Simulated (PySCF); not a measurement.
## Electronic structure of C₅H₇NOSi (SMILES [SiH3]/C=C/c1ncco1) in real space

```yaml
atoms:
  - { symbol: Si, position_ang: [3.1796, 0.5011, -0.2820] }
  - { symbol: C, position_ang: [1.4416, -0.1535, -0.0106] }
  - { symbol: C, position_ang: [0.3221, 0.5528, -0.1852] }
  - { symbol: C, position_ang: [-0.9934, 0.0130, 0.0338] }
  - { symbol: N, position_ang: [-1.3028, -1.1953, 0.4196] }
  - { symbol: C, position_ang: [-2.6588, -1.2183, 0.4808] }
  - { symbol: C, position_ang: [-3.1344, 0.0055, 0.1211] }
  - { symbol: O, position_ang: [-2.0802, 0.7934, -0.1647] }
  - { symbol: H, position_ang: [3.8327, -0.3154, -1.3078] }
  - { symbol: H, position_ang: [3.9192, 0.3989, 0.9782] }
  - { symbol: H, position_ang: [3.1191, 1.8975, -0.7170] }
  - { symbol: H, position_ang: [1.3177, -1.1796, 0.3116] }
  - { symbol: H, position_ang: [0.3394, 1.5854, -0.5054] }
  - { symbol: H, position_ang: [-3.1902, -2.0993, 0.7745] }
  - { symbol: H, position_ang: [-4.1160, 0.4218, 0.0311] }
```

Geometry: GFN2-xTB.

Theory: PySCF 2.14.0, PBE0/pcSseg-1, SCF density, gas phase, non-relativistic.

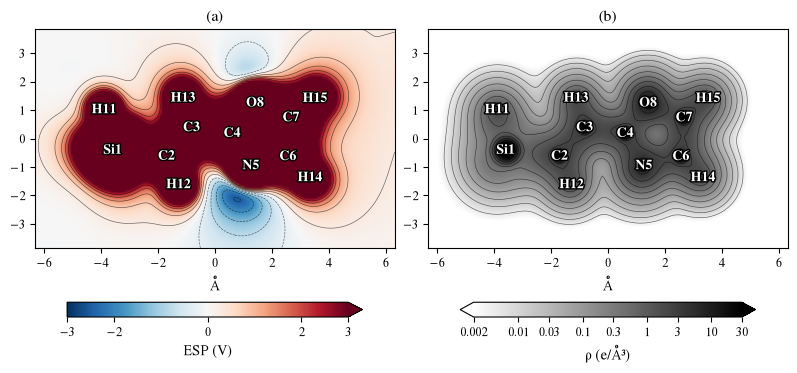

Figure 1. (a) electrostatic potential; (b) total electron density on the plane of atoms C3, C4 and N5.

### Interpret the plot.

- The section cuts through Si, C, N, O and H sites.
- C–N (1.31 Å): the density is about 2.6 e/Å³ at the midpoint.
- C–C (1.34 Å): ρ is about 2.3 e/Å³ halfway.
- C–O (1.35 Å): the density is about 2.4 e/Å³ at the midpoint.
- C–Si (1.88 Å): ρ at the midpoint is about 0.94 e/Å³.
- C–H (1.07 Å): ρ at the midpoint is about 2.1 e/Å³.
- In this plane, outside the dense part of the molecule, the potential is most negative (−2.5 V) near N5.

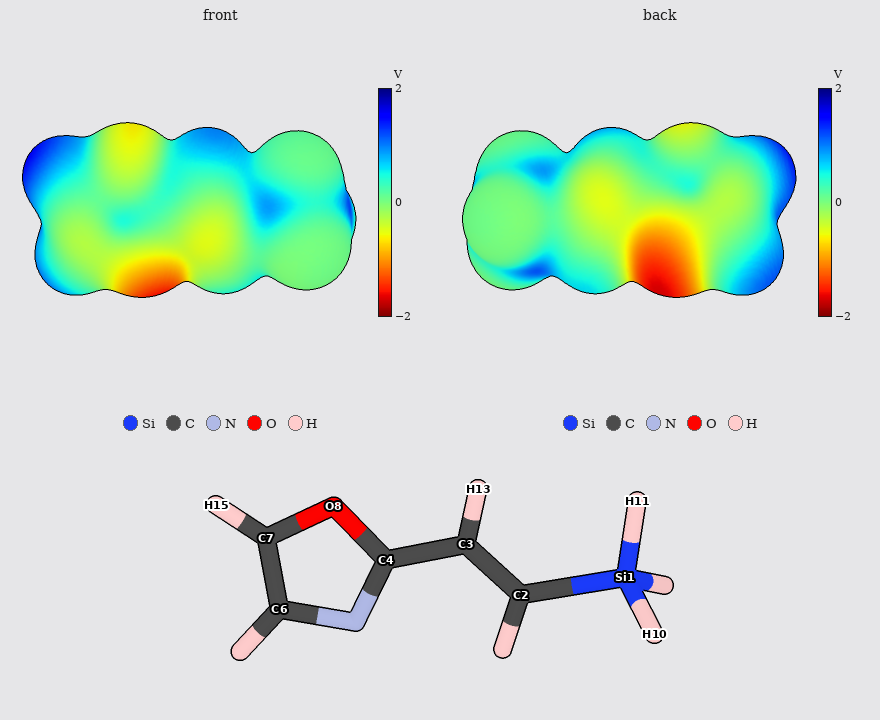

Figure 2. The molecular electrostatic potential painted on the density surface at 0.002 e/bohr³, seen from the front and from behind; the colour scale runs from red (negative) to blue (positive). The bare structure is drawn below in the same view.

### Which sites attract a positive test charge, and which a negative one?

A positive charge is drawn to the negative regions and a negative charge to the positive ones. The most negative region (about −1.6 V) lies over N5, the most positive (about +1.5 V) over H15. N5 is a likely acceptor of a hydrogen bond.

Run time: the PBE0/pcSseg-1 NMR shielding run behind this (15 atoms in its input) took 57 s of wall time on one thread of Arm Neoverse N1, with a peak memory of 0.8 GiB. The host was shared with other jobs.
